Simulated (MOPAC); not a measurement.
**C3H5Cl2Ga (SMILES C=C[CH2][Ga]([Cl])[Cl]): PM7**

What is the adiabatic ionisation energy of C3H5Cl2Ga at PM7? 

Program for the calculation: MOPAC 23.2.5.

7 further runs of the same task are left out: 7 set aside as unsound or not needed.

### Step 1. The system as given

C3H5Cl2Ga: 11 atoms, total charge 0, spin state singlet. As SMILES, `C=C[CH2][Ga]([Cl])[Cl]`. All atoms were displaced at random from a relaxed shape. The run starts from this shape.

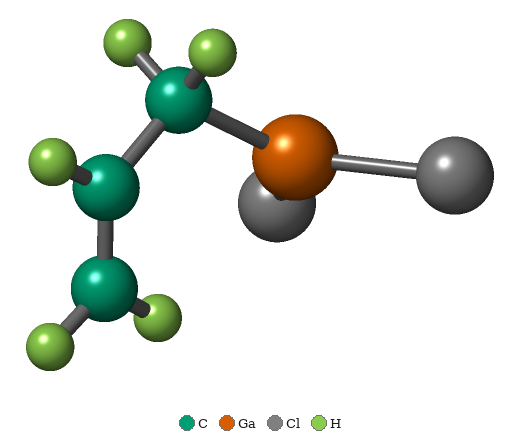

Viewed from a chosen angle; carbon teal, gallium orange, chlorine grey, hydrogen green.

### Step 2. A structure relaxation at PM7

Contents of calc.mop:

```
PM7 MULLIK GNORM=0.05 BONDS DISP CYCLES=300 AUX(PRECISION=6) T=10M THREADS=1
C3H5Cl2Ga, PM7
C=C[CH2][Ga]([Cl])[Cl]
C     -0.789855 1    -0.443813 1    -1.389912 1
C     -0.230239 1    -1.139689 1    -0.417519 1
C      0.324166 1    -0.545877 1     0.870766 1
Ga     0.537971 1     1.398382 1     0.788764 1
Cl     2.469958 1     2.267689 1     0.395670 1
Cl    -1.048382 1     2.783359 1     1.096417 1
H     -1.161007 1    -0.941033 1    -2.289623 1
H     -0.887014 1     0.653435 1    -1.341758 1
H     -0.151127 1    -2.213927 1    -0.504628 1
H      1.291339 1    -1.014922 1     1.095129 1
H     -0.363623 1    -0.829424 1     1.716332 1
```

The run is started by

```bash
mopac calc.mop
```

calc.out, shortened:

```text
MOPAC v23.2.5
PM7 CALCULATION RESULTS
[...]
 *  GNORM      - EXIT WHEN GRADIENT NORM DROPS BELOW 0.050
[...]
           Empirical Formula: C3 H5 Ga Cl2  =    11 atoms
      MOLECULAR POINT GROUP   :   C1
[...]
 CYCLE:     1 TIME:   0.008 TIME LEFT: 10.00M  GRAD.:   109.142 HEAT: -50.28936
[...]
 CYCLE:    91 TIME:   0.000 TIME LEFT:  9.99M  GRAD.:     0.049 HEAT: -55.27697
[...]
     SCF FIELD WAS ACHIEVED
[...]
                              SUM =        -55.27697 KCAL/MOL = FINAL HEAT OF FORMATION
          TOTAL ENERGY            =      -1031.40756 EV
          ELECTRONIC ENERGY       =      -3312.82442 EV
          CORE-CORE REPULSION     =       2281.41686 EV
          COSMO AREA              =        162.37 SQUARE ANGSTROMS
          COSMO VOLUME            =        157.61 CUBIC ANGSTROMS
          GRADIENT NORM           =          0.04854          =       0.01464 PER ATOM
          IONIZATION POTENTIAL    =         10.386017 EV
          HOMO LUMO ENERGIES (EV) =        -10.386 -0.431
          NO. OF FILLED LEVELS    =         17
          MOLECULAR WEIGHT        =        181.7135         POINT GROUP:  C1
[...]
                             CARTESIAN COORDINATES
   1    C       -1.105529049    -0.930135813    -1.331559050
   2    C        0.032595454    -0.911741306    -0.635987726
   3    C        0.115854892    -0.468746489     0.781614315
   4   Ga        0.573072923     1.440157944     0.815482239
   5   Cl        2.519893337     2.198003861     0.538472240
   6   Cl       -0.836465649     2.975781149     1.126421890
   7    H       -1.168232602    -1.258346429    -2.357939977
   8    H       -2.062459110    -0.624490492    -0.937429599
   9    H        0.975176076    -1.244274394    -1.077337874
  10    H        0.878258662    -1.042453753     1.340682314
  11    H       -0.837644241    -0.626061736     1.320832072
           Empirical Formula: C3 H5 Ga Cl2  =    11 atoms
[...]
              NET ATOMIC CHARGES AND DIPOLE CONTRIBUTIONS
  ATOM NO.   TYPE          CHARGE      No. of ELECS.   s-Pop       p-Pop       d-Pop
    1          C          -0.326363        4.3264     1.09558     3.23079
    2          C          -0.107596        4.1076     1.08293     3.02466
    3          C          -0.439848        4.4398     1.05213     3.38772
    4         Ga           0.663900        2.3361     1.15092     1.18518
    5         Cl          -0.295054        7.2951     1.98891     5.30333     0.00282
    6         Cl          -0.295749        7.2957     1.98890     5.30403     0.00282
    7          H           0.149579        0.8504     0.85042
    8          H           0.150162        0.8498     0.84984
    9          H           0.148531        0.8515     0.85147
   10          H           0.174540        0.8255     0.82546
   11          H           0.177899        0.8221     0.82210
 DIPOLE           X         Y         Z       TOTAL
 POINT-CHG.    -0.695    -3.481     0.116     3.552
 HYBRID         0.014     0.286     0.047     0.290
 SUM           -0.681    -3.195     0.163     3.271
[...]
 * JOB ENDED NORMALLY *
[...]
```

Wall time 0.71 s (1 thread of Arm Neoverse N1, shared host).

Steps, from the record of the run:

```csv
step,energy from the first frame kept (eV),largest force (eV/Å)
0,0.0000,3.1895
4,-0.0959,1.6443
8,-0.1156,0.0921
12,-0.1194,0.0507
16,-0.1217,0.0332
20,-0.1227,0.0262
24,-0.1235,0.0215
28,-0.1238,0.0162
32,-0.1287,0.1943
36,-0.1406,0.0654
40,-0.1537,0.2914
44,-0.1738,0.4363
48,-0.1914,0.5772
52,-0.2013,0.2812
56,-0.2100,0.3010
60,-0.2135,0.0497
64,-0.2153,0.0618
68,-0.2161,0.0229
72,-0.2162,0.0121
76,-0.2163,0.0065
80,-0.2163,0.0033
84,-0.2163,0.0066
88,-0.2163,0.0025
90,-0.2163,0.0009
```

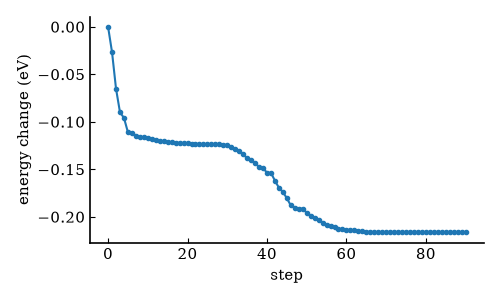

Energy along the run.

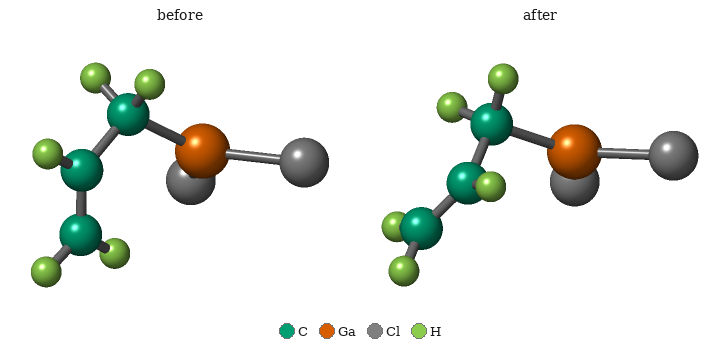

Before and after, at one scale.

After the run. Bond lengths: C1–C2 1.334 Å, C2–C3 1.488 Å, C3–Ga4 1.963 Å, Ga4–Cl5 2.107 Å, Ga4–Cl6 2.108 Å, C1–H7 1.079 Å, C1–H8 1.079 Å, C2–H9 1.093 Å, C3–H10 1.106 Å, C3–H11 1.107 Å. Some angles: C1–C2–C3 123.3°, C2–C3–Ga4 108.6°, C3–Ga4–Cl5 124.2°, C3–Ga4–Cl6 123.7°, Cl5–Ga4–Cl6 112.0°, C1–C2–H9 121.4°, C3–C2–H9 115.3°, C2–C1–H7 123.3°, C2–C1–H8 124.2°, C2–C3–H10 111.5°.

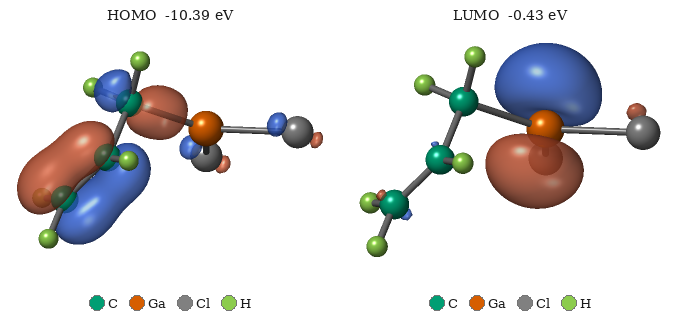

Frontier orbitals of this run, surfaces at ±0.2 Å^-3/2.

### Step 3. The doublet cation: a structure relaxation at PM7

Contents of c3h5cl2ga.mop:

```
PM7 CHARGE=1 DOUBLET GNORM=0.05 CYCLES=300 DISP THREADS=1 AUX(PRECISION=6)
C3H5Cl2Ga, PM7

C     -1.105529 +1    -0.930136 +1    -1.331559 +1
C      0.032595 +1    -0.911741 +1    -0.635988 +1
C      0.115855 +1    -0.468746 +1     0.781614 +1
Ga     0.573073 +1     1.440158 +1     0.815482 +1
Cl     2.519893 +1     2.198004 +1     0.538472 +1
Cl    -0.836466 +1     2.975781 +1     1.126422 +1
H     -1.168233 +1    -1.258346 +1    -2.357940 +1
H     -2.062459 +1    -0.624490 +1    -0.937430 +1
H      0.975176 +1    -1.244274 +1    -1.077338 +1
H      0.878259 +1    -1.042454 +1     1.340682 +1
H     -0.837644 +1    -0.626062 +1     1.320832 +1
```

The run is started by

```bash
mopac c3h5cl2ga.mop
```

c3h5cl2ga.out:

```text
MOPAC v23.2.5
PM7 CALCULATION RESULTS

 *  PM7        - The PM7 Hamiltonian to be used
 *  DOUBLET    - SPIN STATE DEFINED AS A DOUBLET
 *
 *
 *
 *                 CHARGE ON SYSTEM = +1
 *
 *
 *
 *  THREADS=1  - MULTI-THREADING NOT USED
 *  CYCLES=    - DO A MAXIMUM OF 300 STEPS
 *  GNORM      - EXIT WHEN GRADIENT NORM DROPS BELOW 0.050
 *  AUX        - OUTPUT AUXILIARY INFORMATION
 *  DISP       - PRINT DISPERSION AND HYDROGEN BOND ENERGIES
PM7 CHARGE=1 DOUBLET GNORM=0.05 CYCLES=300 DISP THREADS=1 AUX(PRECISION=6)
 C3H5Cl2Ga, PM7

   ATOM   CHEMICAL          X               Y               Z
  NUMBER   SYMBOL      (ANGSTROMS)     (ANGSTROMS)     (ANGSTROMS)

     1       C         -1.10552900  *  -0.93013600  *  -1.33155900  *
     2       C          0.03259500  *  -0.91174100  *  -0.63598800  *
     3       C          0.11585500  *  -0.46874600  *   0.78161400  *
     4      Ga          0.57307300  *   1.44015800  *   0.81548200  *
     5      Cl          2.51989300  *   2.19800400  *   0.53847200  *
     6      Cl         -0.83646600  *   2.97578100  *   1.12642200  *
     7       H         -1.16823300  *  -1.25834600  *  -2.35794000  *
     8       H         -2.06245900  *  -0.62449000  *  -0.93743000  *
     9       H          0.97517600  *  -1.24427400  *  -1.07733800  *
    10       H          0.87825900  *  -1.04245400  *   1.34068200  *
    11       H         -0.83764400  *  -0.62606200  *   1.32083200  *

          CARTESIAN COORDINATES

    NO.       ATOM           X           Y           Z

     1         C         -1.1055     -0.9301     -1.3316
     2         C          0.0326     -0.9117     -0.6360
     3         C          0.1159     -0.4687      0.7816
     4        Ga          0.5731      1.4402      0.8155
     5        Cl          2.5199      2.1980      0.5385
     6        Cl         -0.8365      2.9758      1.1264
     7         H         -1.1682     -1.2583     -2.3579
     8         H         -2.0625     -0.6245     -0.9374
     9         H          0.9752     -1.2443     -1.0773
    10         H          0.8783     -1.0425      1.3407
    11         H         -0.8376     -0.6261      1.3208

           Empirical Formula: C3 H5 Ga Cl2  =    11 atoms

      MOLECULAR POINT GROUP   :   C1

 DOUBLET STATE CALCULATION

          UHF CALCULATION, NO. OF ALPHA ELECTRONS =   17
                           NO. OF BETA  ELECTRONS =   16

          Geometry optimization using EF

          DIAGONAL MATRIX USED AS START HESSIAN

 CYCLE:     1 TIME:   0.016 TIME LEFT:  2.00D  GRAD.:   192.137 HEAT:  173.6028
 CYCLE:     2 TIME:   0.023 TIME LEFT:  2.00D  GRAD.:    86.639 HEAT:  167.0908
 CYCLE:     3 TIME:   0.008 TIME LEFT:  2.00D  GRAD.:    64.885 HEAT:  165.8883
 CYCLE:     4 TIME:   0.016 TIME LEFT:  2.00D  GRAD.:    72.709 HEAT:  165.7024
 CYCLE:     5 TIME:   0.023 TIME LEFT:  2.00D  GRAD.:    27.053 HEAT:  164.5332
 CYCLE:     6 TIME:   0.016 TIME LEFT:  2.00D  GRAD.:    17.864 HEAT:  164.2715
 CYCLE:     7 TIME:   0.008 TIME LEFT:  2.00D  GRAD.:    11.308 HEAT:  164.0099
 CYCLE:     8 TIME:   0.008 TIME LEFT:  2.00D  GRAD.:    10.659 HEAT:  163.7673
 CYCLE:     9 TIME:   0.016 TIME LEFT:  2.00D  GRAD.:    13.223 HEAT:  163.3667
 CYCLE:    10 TIME:   0.008 TIME LEFT:  2.00D  GRAD.:    13.407 HEAT:  162.8109
[... 103 lines of further cycles ...]
 CYCLE:   114 TIME:   0.008 TIME LEFT:  2.00D  GRAD.:     0.197 HEAT:  160.8687
 CYCLE:   115 TIME:   0.016 TIME LEFT:  2.00D  GRAD.:     0.220 HEAT:  160.8686
 CYCLE:   116 TIME:   0.016 TIME LEFT:  2.00D  GRAD.:     1.088 HEAT:  160.8712
 CYCLE:   117 TIME:   0.008 TIME LEFT:  2.00D  GRAD.:     0.190 HEAT:  160.8686
 CYCLE:   118 TIME:   0.016 TIME LEFT:  2.00D  GRAD.:     0.187 HEAT:  160.8689
 CYCLE:   119 TIME:   0.008 TIME LEFT:  2.00D  GRAD.:     0.108 HEAT:  160.8686
 CYCLE:   120 TIME:   0.008 TIME LEFT:  2.00D  GRAD.:     0.087 HEAT:  160.8686
 CYCLE:   121 TIME:   0.008 TIME LEFT:  2.00D  GRAD.:     0.221 HEAT:  160.8686
 CYCLE:   122 TIME:   0.008 TIME LEFT:  2.00D  GRAD.:     0.481 HEAT:  160.8691
 CYCLE:   123 TIME:   0.008 TIME LEFT:  2.00D  GRAD.:     0.050 HEAT:  160.8685

     GRADIENT =  0.04999 IS LESS THAN CUTOFF =  0.05000

 -------------------------------------------------------------------------------
 PM7 CHARGE=1 DOUBLET GNORM=0.05 CYCLES=300 DISP THREADS=1 AUX(PRECISION=6)
 C3H5Cl2Ga, PM7

     GEOMETRY OPTIMISED USING EIGENVECTOR FOLLOWING (EF).
     SCF FIELD WAS ACHIEVED

                              PM7 CALCULATION

          FINAL HEAT OF FORMATION =        160.86849 KCAL/MOL =     673.07377 KJ/MOL

          TOTAL ENERGY            =     -23568.88266 KCAL/MOL = ELECTRONIC ENERGY + CORE-CORE REPULSION
          ENERGY OF ATOMS         =      23730.78437 KCAL/MOL
                              SUM =        161.90171 KCAL/MOL
          DISPERSION ENERGY       =         -1.03322 KCAL/MOL
                              SUM =        160.86849 KCAL/MOL = FINAL HEAT OF FORMATION

          TOTAL ENERGY            =      -1022.04348 EV
          ELECTRONIC ENERGY       =      -3343.48612 EV
          CORE-CORE REPULSION     =       2321.44264 EV
          COSMO AREA              =        157.95 SQUARE ANGSTROMS
          COSMO VOLUME            =        154.25 CUBIC ANGSTROMS

          GRADIENT NORM           =          0.04999          =       0.01507 PER ATOM
          IONIZATION POTENTIAL    =         15.304693 EV
          ALPHA SOMO LUMO (EV)    =        -15.305 -6.246
          BETA  SOMO LUMO (EV)    =        -15.598 -8.181
          NO. OF ALPHA ELECTRONS  =         17
          NO. OF BETA  ELECTRONS  =         16
          MOLECULAR WEIGHT        =        181.7135         POINT GROUP:  C1

          MOLECULAR DIMENSIONS (Angstroms)

            Atom       Atom       Distance
            H     7   Cl     5     6.60202
            H    10   Cl     6     4.24925
            H     9    H    11     2.81929

          SCF CALCULATIONS        =        142

          WALL-CLOCK TIME         =      1.383 SECONDS
          COMPUTATION TIME        =      1.350 SECONDS

   ATOM   CHEMICAL          X               Y               Z
  NUMBER   SYMBOL      (ANGSTROMS)     (ANGSTROMS)     (ANGSTROMS)

     1       C         -1.66300123  *  -0.77000072  *  -0.60177692  *
     2       C         -0.27206862  *  -0.64909879  *  -0.73945112  *
     3       C          0.60246456  *  -0.50759190  *   0.35798290  *
     4      Ga          0.79716339  *   1.52097841  *   0.69509546  *
     5      Cl          2.57908748  *   2.20277709  *   1.48725425  *
     6      Cl         -0.95456399  *   2.51261564  *   0.16180804  *
     7       H         -2.28343756  *  -1.22372924  *  -1.37658412  *
     8       H         -2.21911364  *  -0.43224700  *   0.27013424  *
     9       H          0.15775919  *  -0.68964892  *  -1.76369040  *
    10       H          1.65450059  *  -0.84682422  *   0.20587685  *
    11       H          0.25711159  *  -0.88213894  *   1.34864049  *

                             CARTESIAN COORDINATES

   1    C       -1.663001226    -0.770000719    -0.601776918
   2    C       -0.272068624    -0.649098789    -0.739451121
   3    C        0.602464558    -0.507591904     0.357982896
   4   Ga        0.797163385     1.520978414     0.695095456
   5   Cl        2.579087482     2.202777089     1.487254252
   6   Cl       -0.954563993     2.512615640     0.161808037
   7    H       -2.283437559    -1.223729239    -1.376584115
   8    H       -2.219113635    -0.432246997     0.270134245
   9    H        0.157759191    -0.689648918    -1.763690403
  10    H        1.654500588    -0.846824221     0.205876854
  11    H        0.257111592    -0.882138942     1.348640491

           Empirical Formula: C3 H5 Ga Cl2  =    11 atoms

      MOLECULAR POINT GROUP   :   C1

          ALPHA EIGENVALUES
 -34.99464 -31.52303 -29.57679 -29.36193 -25.55895 -22.41869 -21.94135 -21.09619
 -19.13706 -18.50397 -18.13166 -17.38801 -16.18553 -16.14735 -15.75019 -15.69422
 -15.30469  -6.24562  -4.96387  -4.56557  -4.13635  -3.87459  -1.74300  -1.65430
  -0.80196  -0.18682   0.11458   0.17943   0.53966  64.09989  64.41629  64.51332
  65.26953  65.39528  65.46399  65.68787  65.69053  66.31885  66.32293

           BETA EIGENVALUES
 -34.83655 -31.35537 -29.43489 -29.18052 -25.41149 -22.25699 -21.69622 -20.93711
 -19.00693 -18.38605 -17.54141 -17.27134 -16.16319 -15.80400 -15.68815 -15.59819
  -8.18054  -5.09256  -4.96659  -4.53055  -4.10663  -3.64797  -1.60190  -1.52659
  -0.76021  -0.13131   0.22083   0.34466   0.59767  64.12127  64.43083  64.52897
  65.28418  65.41185  65.47769  65.69355  65.69569  66.32158  66.32499

              NET ATOMIC CHARGES AND DIPOLE CONTRIBUTIONS

  ATOM NO.   TYPE          CHARGE      No. of ELECS.   s-Pop       p-Pop       d-Pop
    1          C          -0.091183        4.0912     1.16172     2.92946
    2          C           0.118171        3.8818     1.13387     2.74796
    3          C          -0.506791        4.5068     1.08045     3.42634
    4         Ga           0.678270        2.3217     1.14401     1.17772
    5         Cl          -0.077395        7.0774     1.98938     5.08501     0.00300
    6         Cl          -0.174103        7.1741     1.98986     5.18048     0.00376
    7          H           0.202899        0.7971     0.79710
    8          H           0.195239        0.8048     0.80476
    9          H           0.199768        0.8002     0.80023
   10          H           0.231816        0.7682     0.76818
   11          H           0.223308        0.7767     0.77669
 DIPOLE           X         Y         Z       TOTAL
 POINT-CHG.    -2.997    -7.412    -3.035     8.551
 HYBRID        -0.118    -0.432    -0.022     0.449
 SUM           -3.115    -7.844    -3.058     8.976

          ATOMIC ORBITAL ELECTRON POPULATIONS

     Atom    s        px        py        pz      x^2-y^2     xz        z^2       yz        xy
    1  C   1.16172   1.01311   0.82009   1.09627
    2  C   1.13387   0.99676   0.66586   1.08534
    3  C   1.08045   1.17040   1.13692   1.11902
    4 Ga   1.14401   0.55640   0.42696   0.19436
    5 Cl   1.98938   1.37825   1.87764   1.82913   0.00084   0.00089   0.00028   0.00021   0.00079
    6 Cl   1.98986   1.45716   1.82039   1.90293   0.00095   0.00040   0.00062   0.00030   0.00150
    7  H   0.79710
    8  H   0.80476
    9  H   0.80023
   10  H   0.76818
   11  H   0.77669

                    (SZ)    =    0.500000
                    (S**2)  =    0.762290

          ATOMIC ORBITAL SPIN POPULATIONS

    Atom   Total    s     px     py     pz   x^2-y^2  xz     z^2    yz     xy
         Atomic
    1  C  0.6866  0.015  0.028  0.471  0.173
    2  C  0.0979 -0.002 -0.013  0.116 -0.003
    3  C  0.1499  0.001  0.003  0.142  0.003
    4 Ga  0.0436  0.006 -0.006  0.045 -0.001
    5 Cl  0.0285 -0.000  0.011  0.015  0.003  0.000 -0.000 -0.000 -0.000 -0.000
    6 Cl  0.0166 -0.000  0.006  0.009  0.001  0.000 -0.000 -0.000  0.000 -0.000
    7  H -0.0160 -0.016
    8  H -0.0163 -0.016
    9  H  0.0037  0.004
   10  H  0.0025  0.002
   11  H  0.0031  0.003

 *                    *
 * JOB ENDED NORMALLY *
 *                    *

 TOTAL JOB TIME:             1.39 SECONDS

 == MOPAC DONE ==
```

Run time: 1.7 s. Hardware: 1 thread of Arm Neoverse N1, shared host.

Steps, from the record of the run:

```csv
step,energy from the first frame kept (eV),largest force (eV/Å)
0,0.0000,5.9161
5,-0.4046,0.3783
10,-0.4846,0.2613
15,-0.4990,0.0482
20,-0.5025,0.0434
25,-0.5041,0.0241
30,-0.5049,0.0336
35,-0.5054,0.0109
40,-0.5057,0.0130
45,-0.5057,0.0033
50,-0.5058,0.0125
55,-0.5090,0.0446
60,-0.5131,0.0908
65,-0.5236,0.1021
70,-0.5342,0.0669
75,-0.5370,0.1440
80,-0.5430,0.0419
85,-0.5464,0.0595
90,-0.5496,0.0404
95,-0.5517,0.0660
100,-0.5521,0.0157
105,-0.5522,0.0039
110,-0.5522,0.0056
115,-0.5521,0.0207
120,-0.5522,0.0050
122,-0.5522,0.0011
```

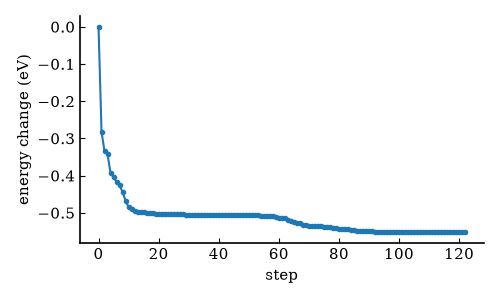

Energy along the run.

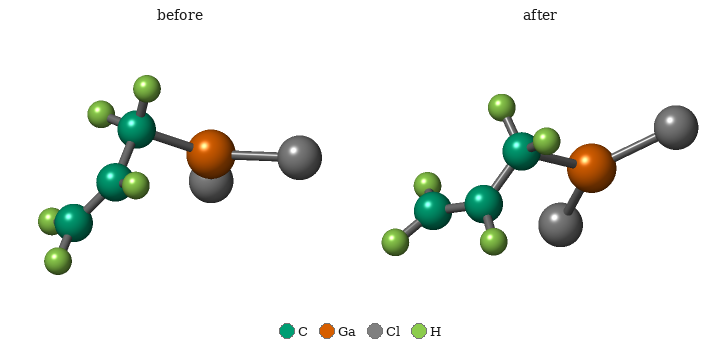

Before and after, at one scale.

After the run. Bond lengths: C1–C2 1.403 Å, C2–C3 1.410 Å, C3–Ga4 2.066 Å, Ga4–Cl5 2.066 Å, Ga4–Cl6 2.082 Å, C1–H7 1.091 Å, C1–H8 1.088 Å, C2–H9 1.112 Å, C3–H10 1.116 Å, C3–H11 1.114 Å. Some angles: C1–C2–C3 123.2°, C2–C3–Ga4 106.5°, C3–Ga4–Cl5 117.9°, C3–Ga4–Cl6 110.3°, Cl5–Ga4–Cl6 131.8°, C1–C2–H9 118.1°, C3–C2–H9 118.7°, C2–C1–H7 122.0°, C2–C1–H8 124.0°, C2–C3–H10 116.6°.

### Step 4. Summary of results

Level: PM7.

| quantity | value |
| --- | --- |
| run 1, PM7: total energy at the end | -37.90353 Eh |
| run 1, PM7: dipole moment | 3.27 D |
| run 1, PM7: HOMO energy | -10.39 eV |
| run 1, PM7: LUMO energy | -0.43 eV |
| run 1, PM7: HOMO–LUMO gap | 9.96 eV |
| run 1, PM7: dispersion energy | -5.18 kJ/mol |
| run 1, PM7: heat of formation | -55.3 kcal/mol |
| doublet cation: total energy at the end | -37.55941 Eh |
| doublet cation: HOMO energy (over α and β) | -15.30 eV |
| doublet cation: LUMO energy (over α and β) | -8.18 eV |
| doublet cation: dispersion energy | -4.32 kJ/mol |
| doublet cation: heat of formation | 160.9 kcal/mol |
| doublet cation: ⟨S²⟩ | 0.762 |
| adiabatic ionisation energy (to the doublet cation, no zero-point term) | 9.373 eV |

**Reading.** The adiabatic ionisation energy (to the doublet cation, no zero-point term) is 9.37 eV (216 kcal/mol). The optimisation (run 1, PM7) took 90 steps and changed the energy by -0.216 eV. Mulliken charges (run 1, PM7) run from -0.58 on C3 to +0.66 on Ga4. The optimisation (doublet cation) took 122 steps and changed the energy by -0.552 eV.
